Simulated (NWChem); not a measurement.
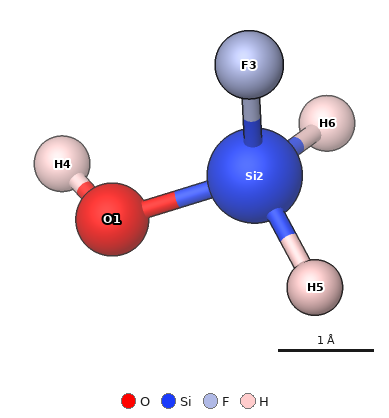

**Figure 1.** The structure (ball-and-stick view, seen at a tilt; atoms are numbered from 1 in the order of the input).

# SiH$_{3}$OF: single-point calculation

The run: single-point calculation of SiH$_{3}$OF. Method and program: PBE0/STO-3G, RKS, dispersion D3(BJ) (NWChem 7.3.0).

### The input
```
START a
TITLE "FH3OSi"
memory 2200 mb
GEOMETRY units angstroms noautosym nocenter noautoz
O        3.956790      -2.598440      -2.326110
Si       2.382290      -2.263500      -2.072410
F        2.082810      -2.073060      -0.516220
H        4.296530      -3.458390      -2.075550
H        2.115350      -0.983380      -2.753010
H        1.508140      -3.371710      -2.523100
END
BASIS spherical bse
* library STO-3G
END
DFT
xc pbe0
disp vdw 4
grid fine
convergence energy 1e-08
iterations 100
mulliken
print low
END
TASK dft energy
```

Machine: 1 thread of Intel Xeon (Granite Rapids), 16 GiB of memory available, shared host.

Launched with:
```bash
nwchem a.nw > a.out
```

### Log
```
Northwest Computational Chemistry Package (NWChem) 7.3.0
             --------------------------------------------------------

           Job information
           ---------------

    nwchem branch   = 7.3.0
    use scalapack   = T
    input           = a.nw
    prefix          = a.
    data base       = ./a.db
    status          = startup
    nproc           =        1

           Memory information
           ------------------

    heap     =     72089596 doubles =      550.0 Mbytes
    stack    =     72089601 doubles =      550.0 Mbytes
    global   =    144179200 doubles =     1100.0 Mbytes (distinct from heap & stack)
    total    =    288358397 doubles =     2200.0 Mbytes
    verify   = yes
    hardfail = no

           Directory information
           ---------------------

  0 permanent = .
  0 scratch   = .

                                NWChem Input Module
                                -------------------

                                      FH3OSi
                                      ------

 Scaling coordinates for geometry "geometry" by  1.889725989
 (inverse scale =  0.529177249)

                             Geometry "geometry" -> ""
                             -------------------------

 Output coordinates in angstroms (scale by  1.889725989 to convert to a.u.)

  No.       Tag          Charge          X              Y              Z
 ---- ---------------- ---------- -------------- -------------- --------------
    1 O                    8.0000     3.95679000    -2.59844000    -2.32611000
    2 Si                  14.0000     2.38229000    -2.26350000    -2.07241000
    3 F                    9.0000     2.08281000    -2.07306000    -0.51622000
    4 H                    1.0000     4.29653000    -3.45839000    -2.07555000
    5 H                    1.0000     2.11535000    -0.98338000    -2.75301000
    6 H                    1.0000     1.50814000    -3.37171000    -2.52310000

      Atomic Mass
      -----------

      O                 15.994910
      Si                27.976930
      F                 18.998400
      H                  1.007825

 Effective nuclear repulsion energy (a.u.)     119.5282142579

            Nuclear Dipole moment (a.u.)
            ----------------------------
        X                 Y               Z
 ---------------- ---------------- ----------------
   173.2343750100  -149.1892180725  -112.6659547679

            XYZ format geometry
            -------------------
     6
 geometry
 O                     3.95679000    -2.59844000    -2.32611000
 Si                    2.38229000    -2.26350000    -2.07241000
 F                     2.08281000    -2.07306000    -0.51622000
 H                     4.29653000    -3.45839000    -2.07555000
 H                     2.11535000    -0.98338000    -2.75301000
 H                     1.50814000    -3.37171000    -2.52310000

 ==============================================================================
                                internuclear distances
 ------------------------------------------------------------------------------
       center one      |      center two      | atomic units |  angstroms
 ------------------------------------------------------------------------------
    2 Si               |   1 O                |     3.07950  |     1.62960
    3 F                |   2 Si               |     3.01628  |     1.59615
    4 H                |   1 O                |     1.81031  |     0.95798
    5 H                |   2 Si               |     2.78578  |     1.47417
    6 H                |   2 Si               |     2.79998  |     1.48168
 ------------------------------------------------------------------------------
                         number of included internuclear distances:          5
 ==============================================================================

 ==============================================================================
                                 internuclear angles
 ------------------------------------------------------------------------------
        center 1       |       center 2       |       center 3       |  degrees
 ------------------------------------------------------------------------------
    2 Si               |   1 O                |   4 H                |   119.11
    1 O                |   2 Si               |   3 F                |   110.95
    1 O                |   2 Si               |   5 H                |   106.35
    1 O                |   2 Si               |   6 H                |   111.65
    3 F                |   2 Si               |   5 H                |   108.21
    3 F                |   2 Si               |   6 H                |   105.97
    5 H                |   2 Si               |   6 H                |   113.72
 ------------------------------------------------------------------------------
                            number of included internuclear angles:          7
 ==============================================================================

 Summary of "ao basis" -> "" (spherical)
 ------------------------------------------------------------------------------
       Tag                 Description            Shells   Functions and Types
 ---------------- ------------------------------  ------  ---------------------
 *                           STO-3G                   on all atoms

                                 NWChem DFT Module
                                 -----------------

                                      FH3OSi

                      Basis "ao basis" -> "ao basis" (spherical)
                      -----
  [basis functions not shown]

 Summary of "ao basis" -> "ao basis" (spherical)
 ------------------------------------------------------------------------------
       Tag                 Description            Shells   Functions and Types
 ---------------- ------------------------------  ------  ---------------------
 O                           STO-3G                  3        5   2s1p
 Si                          STO-3G                  5        9   3s2p
 F                           STO-3G                  3        5   2s1p
 H                           STO-3G                  1        1   1s

  Caching 1-el integrals
   Time after variat. SCF:      0.0

     ---------------------------------------------
      Total Density - Mulliken Population Analysis
     ---------------------------------------------

    Atom       Charge   Shell Charges
 -----------   ------   -------------------------------------------------------
    1 O    8     8.84   2.00  1.82  5.03
    2 Si  14    12.52   2.00  1.99  5.88  1.10  1.56
    3 F    9     9.59   2.00  1.94  5.65
    4 H    1     0.64   0.64
    5 H    1     1.20   1.20
    6 H    1     1.21   1.21
   Time prior to 1st pass:      0.0

           Memory utilization after 1st SCF pass:
           Heap Space remaining (MW):       37.01            37009796
          Stack Space remaining (MW):       72.09            72089300

   convergence    iter        energy       DeltaE   RMS-Dens  Diis-err    time
 ---------------- ----- ----------------- --------- --------- ---------  ------
 d= 0,ls=0.0,diis     1   -460.1138085372 -5.80D+02  7.80D-02  5.75D-01     0.2
 d= 0,ls=0.0,diis     2   -460.1503929138 -3.66D-02  3.73D-02  5.01D-01     0.4
 d= 0,ls=0.0,diis     3   -460.2358066900 -8.54D-02  3.05D-03  1.05D-03     0.5
 d= 0,ls=0.0,diis     4   -460.2359886770 -1.82D-04  1.19D-03  3.45D-04     0.7
 d= 0,ls=0.0,diis     5   -460.2360531362 -6.45D-05  2.43D-04  1.68D-05     0.8
  Resetting Diis
 d= 0,ls=0.0,diis     6   -460.2360561991 -3.06D-06  3.07D-05  2.87D-07     0.9
 d= 0,ls=0.0,diis     7   -460.2360562547 -5.56D-08  2.84D-06  7.27D-10     1.1
 d= 0,ls=0.0,diis     8   -460.2360562549 -2.07D-10  8.58D-07  1.32D-10     1.2

         Total DFT energy =     -460.236056254931
      One electron energy =     -880.023900699634
           Coulomb energy =      341.484488860158
    Exchange-Corr. energy =      -41.222519045651
 Nuclear repulsion energy =      119.528214257937

    Dispersion correction =       -0.002339627741

 Numeric. integr. density =       34.000000476694

     Total iterative time =      1.2s

     ---------------------------------------------
      Total Density - Mulliken Population Analysis
     ---------------------------------------------

    Atom       Charge   Shell Charges
 -----------   ------   -------------------------------------------------------
    1 O    8     8.46   2.00  1.83  4.64
    2 Si  14    13.19   2.00  1.98  5.88  1.16  2.16
    3 F    9     9.27   2.00  1.96  5.31
    4 H    1     0.80   0.80
    5 H    1     1.13   1.13
    6 H    1     1.15   1.15

     -------------------------------------------
      Total Density - Lowdin Population Analysis
     -------------------------------------------

    Atom       Charge   Shell Charges
 -----------   ------   -------------------------------------------------------
    1 O    8     8.35   2.00  1.68  4.67
    2 Si  14    13.26   2.00  1.98  5.83  1.11  2.34
    3 F    9     9.22   2.00  1.90  5.33
    4 H    1     0.86   0.86
    5 H    1     1.14   1.14
    6 H    1     1.16   1.16

 Task  times  cpu:        1.2s     wall:        1.2s
 Total times  cpu:        1.2s     wall:        1.2s
```

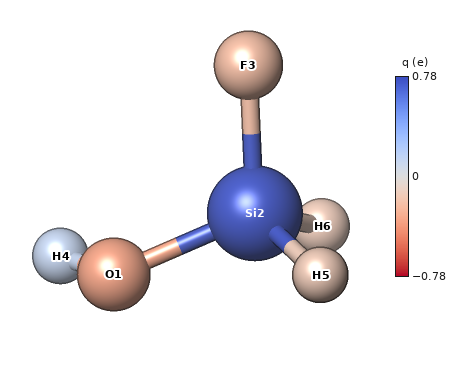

**Figure 2.** Löwdin charges, as the colour of each atom (ball-and-stick view, seen at a tilt; atoms are numbered from 1 in the order of the input). By element: O −0.35, Si +0.74, F −0.22 and H −0.16 to +0.14 e.

### Key numbers

```json
{"quantity": "outcome", "value": "converged"}
{"quantity": "total energy", "value": "−460.236056 hartree"}
{"quantity": "dispersion energy", "value": "−0.002340 hartree"}
{"quantity": "wall time", "value": "1.8 s"}
{"quantity": "peak memory", "value": "0.12 GiB"}
```
